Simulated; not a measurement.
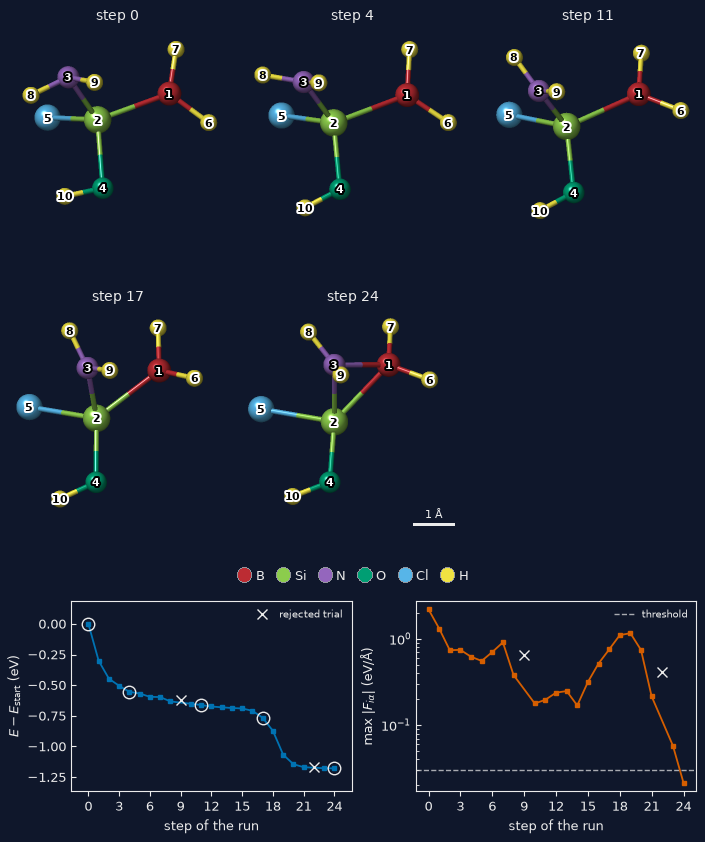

Frames of a relaxation of BSiNH₅OCl (coarse preliminary run), marked on the history of the run. Style: ball-and-stick. Shown at a tilt.

The start comes from a force field.

Computed with an electronic-structure code, RKS PBE-D4/def2-SVP.

Input
```yaml
crystal:
  periodic: [false, false, false]
  atoms:
    - {symbol: B, position_ang: [-0.636900, 1.173700, 1.152600]}
    - {symbol: Si, position_ang: [-0.161600, 0.082900, -0.343300]}
    - {symbol: N, position_ang: [0.026500, -1.591500, 0.224300]}
    - {symbol: O, position_ang: [1.391400, 0.673900, -1.007500]}
    - {symbol: Cl, position_ang: [-1.648700, 0.122700, -1.828000]}
    - {symbol: H, position_ang: [-0.011600, 2.153300, 1.449200]}
    - {symbol: H, position_ang: [-1.653800, 0.990400, 1.737200]}
    - {symbol: H, position_ang: [0.395900, -2.144500, -0.592400]}
    - {symbol: H, position_ang: [0.868500, -1.564600, 0.945300]}
    - {symbol: H, position_ang: [1.513500, 0.052600, -1.734400]}
basis:
  gaussian: {orbitals: def2-SVP}
hamiltonian: {xc: pbe, dispersion: d4}
relax: {f_tol: 0.03, max_steps: 200}
```

Launched with:
```bash
dft run in.yaml --threads 4 --pin off --events-out ev --progress --plain --max-ram 10444MiB
```

Q: Describe the path.

A: The energy falls by 1.178 eV in 22 accepted moves (24 points after the start). Largest force component: 2.2 eV/Å at the start, 0.021 eV/Å at the end. The line search rejected the trial steps at points 9, 22 of the run, counted from 0. The largest move after the best rigid fit is that of H8, 1.62 Å. By element the largest moves are H 1.62 Å, N 0.82 Å, Cl 0.67 Å, B 0.62 Å, Si 0.61 Å, O 0.41 Å. Near-neighbour distances that change, for instance: B1–N3 2.991 → 1.637 Å, Si2–N3 1.778 → 1.922 Å, Si2–O4 1.789 → 1.674 Å, N3–H9 1.109 → 1.027 Å. Among the angles between lasting bonds that change: B1–Si2–N3 108.3° → 49.9°, B1–Si2–O4 108.5° → 126.0°, Si2–N3–H8 106.5° → 121.2°. From step 0 to 4: H8 moves most (0.54 Å), energy −0.554 eV. From step 4 to 11: H atoms move most (0.59 Å), energy −0.108 eV. From step 11 to 17: H6 moves most (0.78 Å), energy −0.103 eV. From step 17 to 24: N3 moves most (0.32 Å), energy −0.413 eV.

| step | E − E(0), eV | largest force component, eV/Å | note |
| --- | --- | --- | --- |
| 0 | 0.0000 | 2.1955 |  |
| 1 | -0.3006 | 1.3174 |  |
| 2 | -0.4468 | 0.7395 |  |
| 3 | -0.5052 | 0.7458 |  |
| 4 | -0.5544 | 0.6207 |  |
| 5 | -0.5680 | 0.5555 |  |
| 6 | -0.5951 | 0.7040 |  |
| 7 | -0.5967 | 0.9117 |  |
| 8 | -0.6326 | 0.3815 |  |
| 9 | -0.6219 | 0.6441 | rejected |
| 10 | -0.6515 | 0.1783 |  |
| 11 | -0.6622 | 0.1968 |  |
| 12 | -0.6739 | 0.2381 |  |
| 13 | -0.6804 | 0.2484 |  |
| 14 | -0.6861 | 0.1692 |  |
| 15 | -0.6900 | 0.3164 |  |
| 16 | -0.7088 | 0.5174 |  |
| 17 | -0.7654 | 0.7535 |  |
| 18 | -0.8722 | 1.1046 |  |
| 19 | -1.0665 | 1.1643 |  |
| 20 | -1.1443 | 0.7438 |  |
| 21 | -1.1688 | 0.2155 |  |
| 22 | -1.1673 | 0.4167 | rejected |
| 23 | -1.1774 | 0.0580 |  |
| 24 | -1.1783 | 0.0215 |  |

Timing: the run behind this (10 atoms in its input) took 30 s of wall time on 4 threads of Arm Neoverse V2. The host was shared with other jobs. The program was a development build.
